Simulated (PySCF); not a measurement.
```json
{"atom": "C", "x (Å)": "-1.7840", "y (Å)": "0.5436", "z (Å)": "0.6224"}
{"atom": "C", "x (Å)": "-0.8974", "y (Å)": "-0.4604", "z (Å)": "0.3890"}
{"atom": "C", "x (Å)": "-0.0459", "y (Å)": "-0.5082", "z (Å)": "-0.7598"}
{"atom": "Si", "x (Å)": "1.7824", "y (Å)": "0.2797", "z (Å)": "-0.1897"}
{"atom": "F", "x (Å)": "2.0590", "y (Å)": "-0.5726", "z (Å)": "1.1201"}
{"atom": "H", "x (Å)": "-2.5040", "y (Å)": "0.4807", "z (Å)": "1.4229"}
{"atom": "H", "x (Å)": "-1.8266", "y (Å)": "1.4240", "z (Å)": "-0.0016"}
{"atom": "H", "x (Å)": "-0.8274", "y (Å)": "-1.2803", "z (Å)": "1.0937"}
{"atom": "H", "x (Å)": "-0.3559", "y (Å)": "0.1174", "z (Å)": "-1.5916"}
{"atom": "H", "x (Å)": "0.2416", "y (Å)": "-1.5113", "z (Å)": "-1.0630"}
{"atom": "H", "x (Å)": "1.5096", "y (Å)": "1.6497", "z (Å)": "0.1933"}
{"atom": "H", "x (Å)": "2.6497", "y (Å)": "-0.1629", "z (Å)": "-1.2618"}
```

Geometry: GFN2-xTB.

Theory: PySCF 2.14.0, density-fitted response routines, UKS B3LYP, pcH-1 on C F H Si, non-relativistic, mean-field spin-orbit, GIAO.

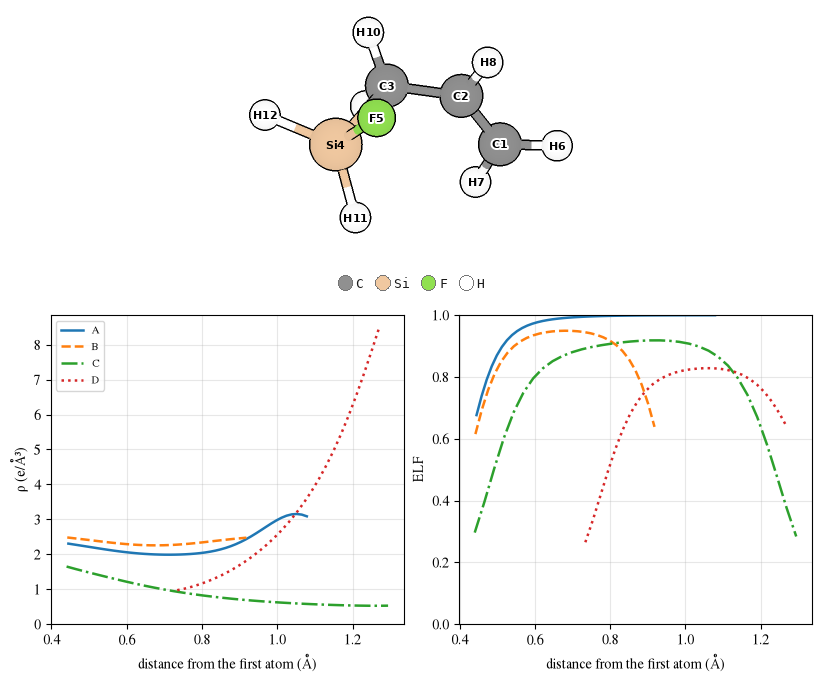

C₃H₇FSi (SMILES [CH2+][CH]C[SiH2]F) (charge +1, doublet). Electron density and ELF along straight lines between neighbouring atoms. The curves leave out the atomic cores. The structure is drawn too.

Which curve belongs to which contact (C–C, C–H, C–Si and Si–F)? The first atom named is at distance zero.

Answer. Curve A: C–H (1.08 Å): ρ is about 2.1 e/Å³ halfway; the ELF climbs to about 1 towards the hydrogen, as it does in any bond to H; an ordinary covalent bond to hydrogen. Curve B: C–C (1.36 Å): ρ at the midpoint is about 2.3 e/Å³; the ELF peaks at about 0.95 between the atoms, as expected for a covalent bond. Curve C: C–Si (2.07 Å): ρ is about 0.6 e/Å³ halfway, with its minimum of 0.53 e/Å³ about 1.3 Å from C; the ELF peaks at about 0.90 between the atoms; localised, covalent bonding. Curve D: Si–F (1.59 Å): ρ is about 1.1 e/Å³ halfway; the ELF peaks at about 0.85 in the valence shell of F, 0.5 Å from its nucleus, and is about 0.50 at the midpoint.

Cost: the PySCF run behind this (12 atoms in its input) took 33 s of wall time on one thread of Arm Neoverse V2, with a peak memory of 0.8 GiB. The host was shared with other jobs, which can slow a run.
